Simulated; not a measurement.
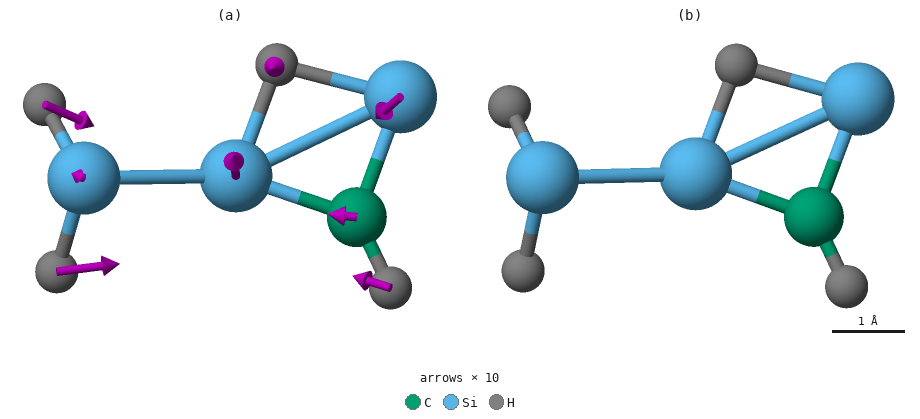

The structure of CH4Si3 before (left) and after (right) a relaxation, at one scale. The purple arrows give the displacements, 10 times their true length.

A ball-and-stick model, seen face on.



Theory: RKS PBE0-D4/def2-TZVP.

Input
```yaml
crystal:
  periodic: [false, false, false]
  atoms:
    - {symbol: C, position_ang: [-0.370796, -1.668082, 0.658084]}
    - {symbol: Si, position_ang: [-0.014438, -0.082546, -0.075521]}
    - {symbol: Si, position_ang: [-0.507521, 2.132495, -0.304452]}
    - {symbol: Si, position_ang: [1.359139, -1.902633, 1.060438]}
    - {symbol: H, position_ang: [-1.653858, 1.889047, -1.289404]}
    - {symbol: H, position_ang: [0.640305, 2.422792, -1.271505]}
    - {symbol: H, position_ang: [1.585995, -0.312572, 0.287094]}
    - {symbol: H, position_ang: [-1.285430, -2.255275, 0.809117]}
basis:
  gaussian: {orbitals: def2-TZVP}
hamiltonian: {xc: pbe0, dispersion: d4}
relax: {f_tol: 0.005, max_steps: 200}
```

Launched with:
```bash
dft run in.yaml --threads 2 --pin off --events-out ev --progress --plain --max-ram 4352MiB
```

Question: What changed between the two?

Answer: The largest moves after the best rigid fit, 0.090 Å, are those of H5 and H6. Largest moves by element: H 0.090 Å, Si 0.085 Å, C 0.041 Å. Among the contacts that change: Si2–Si4 2.548 → 2.502 Å, Si2–H7 1.657 → 1.627 Å, C1–Si2 1.783 → 1.755 Å, C1–Si4 1.792 → 1.766 Å. Among the angles between lasting bonds that change: Si3–Si2–Si4 148.8° → 152.8°, Si2–Si3–H6 94.9° → 92.1°, Si2–Si3–H5 94.1° → 91.5°. After 8 accepted moves (9 points after the start) the energy has fallen by 4.01 kJ/mol. Largest force component: 0.67 eV/Å at the start, 0.0042 eV/Å at the end. The line search rejected the trial step at point 2 of the run, counted from 0.

A run of the PBE0-D4/def2-TZVP calculation behind this (8 atoms in its input) took 76 s of wall time on 2 threads of Intel Xeon Platinum 8259CL. The host was shared with other jobs. The program was a development build.
